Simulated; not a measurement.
# H10O3Si4 (SMILES [SiH](O[SiH3])(O[SiH3])O[SiH3]): what the fields show

Input

```
crystal:
  periodic: [false, false, false]
  atoms:
    - { symbol: Si, position_ang: [-0.027375, -0.142874, 0.474478] }
    - { symbol: O, position_ang: [-1.16723, 0.70587, 1.448497] }
    - { symbol: Si, position_ang: [-0.755964, 2.372531, 1.330334] }
    - { symbol: O, position_ang: [-0.562987, -1.767969, 0.273136] }
    - { symbol: Si, position_ang: [-1.897675, -1.70491, -0.811066] }
    - { symbol: O, position_ang: [1.497777, -0.151095, 1.275849] }
    - { symbol: Si, position_ang: [2.646324, -0.705806, 0.120862] }
    - { symbol: H, position_ang: [0.098536, 0.514319, -0.844019] }
    - { symbol: H, position_ang: [-0.896342, 2.833915, -0.060179] }
    - { symbol: H, position_ang: [-1.671223, 3.153097, 2.175505] }
    - { symbol: H, position_ang: [0.620711, 2.596779, 1.800795] }
    - { symbol: H, position_ang: [-1.465487, -1.191099, -2.120769] }
    - { symbol: H, position_ang: [-2.43009, -3.062816, -0.995235] }
    - { symbol: H, position_ang: [-2.966166, -0.854267, -0.261898] }
    - { symbol: H, position_ang: [3.970173, -0.774746, 0.756445] }
    - { symbol: H, position_ang: [2.720641, 0.229934, -1.012707] }
    - { symbol: H, position_ang: [2.286376, -2.050863, -0.35675] }
basis:
  gaussian: { orbitals: def2-SVP }
hamiltonian:
  xc: pbe
relax:
  f_tol: 0.003
  max_steps: 150
output:
  orbitals: {}
```

Command:

```sh
dft run input.yaml --threads 4 --pin off --max-ram 10240MiB --backend cpu --events-out ev --progress --plain --runs-dir out
```

The fields are those of the relaxed geometry.

Method: DFT PBE, Gaussian basis def2-SVP.

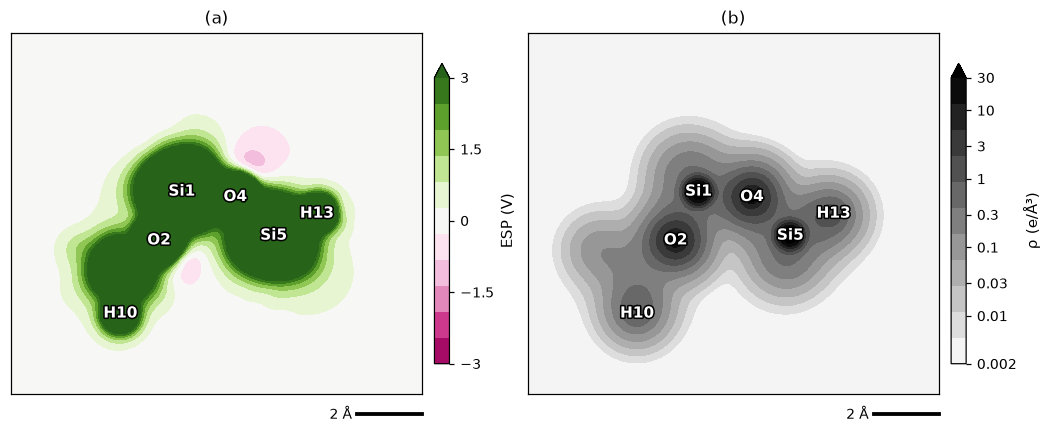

Figure 1. (a) electrostatic potential; (b) total electron density on the plane of atoms O2, Si1 and O4.

**Describe what can be read from this map.**

The section cuts through Si, O and H sites.
Si–O (1.66 Å): the density is about 1 e/Å³ at the midpoint.
Si–H (1.50 Å): ρ is about 0.77 e/Å³ halfway.
In this plane, outside the dense part of the molecule, the potential is most negative (−1.0 V) near O2, O4 and O6.

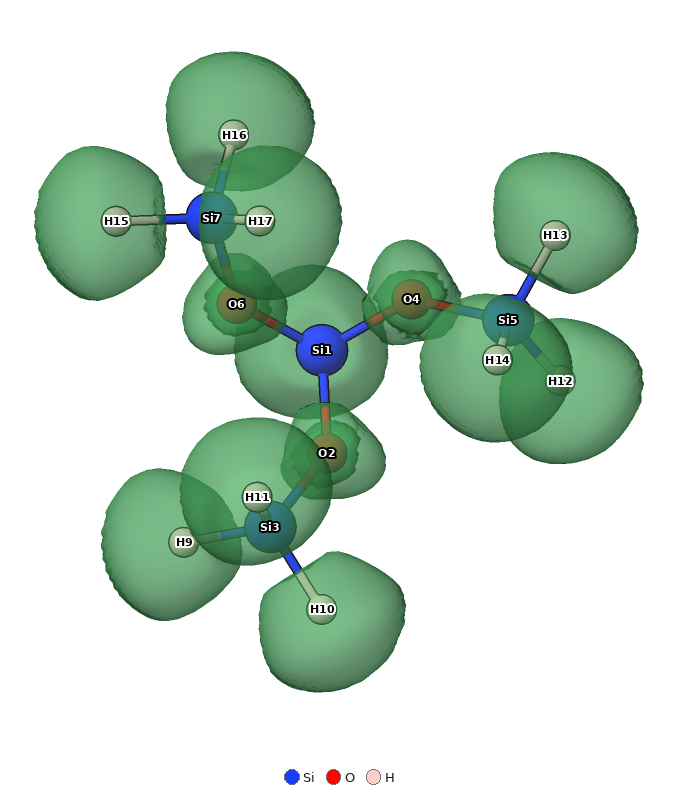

Figure 2. Isosurface of the electron localisation function at 0.8 (green), seen across its widest extent. Only the valence region is drawn (cores and ρ < 0.01 e/Å³ removed).

**Describe the localisation domains.**

The surface consists of ten regions around hydrogen nuclei and three regions wrapped around O (its lone pairs, merged into a ring or cap). Along the contacts the grid gives the following. Si–O (1.66 Å): the ELF peaks at about 0.85 between the atoms (a polar covalent bond). Si–H (1.49 Å): the ELF climbs to about 1 towards the hydrogen, as it does in any bond to H.

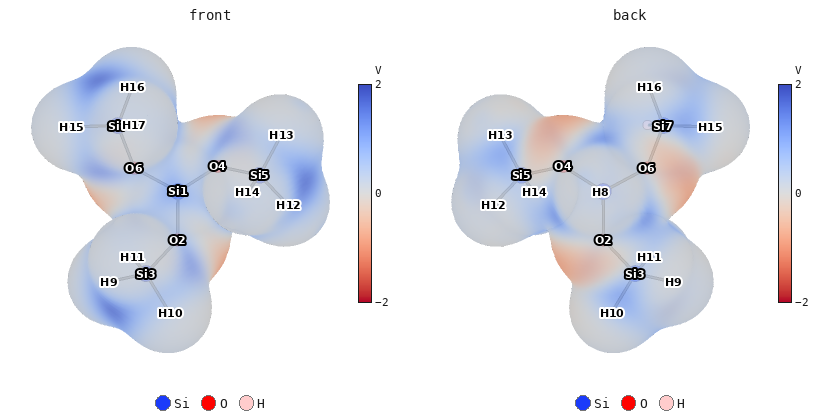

Figure 3. The molecular electrostatic potential painted on the density surface at 0.002 e/bohr³, seen from the front and from behind; red is negative and blue positive.

**Which sites attract a positive test charge, and which a negative one?**

A positive charge is drawn to the negative regions and a negative charge to the positive ones. The most negative region (about −0.7 V, or −16 kcal/mol for a unit charge) lies over O2, O4 and O6, the most positive (about +1.5 V, or +35 kcal/mol for a unit charge) over Si3, Si5 and Si7.

Cost: the PBE relaxation behind this (17 atoms in its input) needed 2.3 min of wall time on 4 threads of Arm Neoverse V1, with a peak memory of 0.25 GiB. The host was shared with other jobs. The program was a development build.
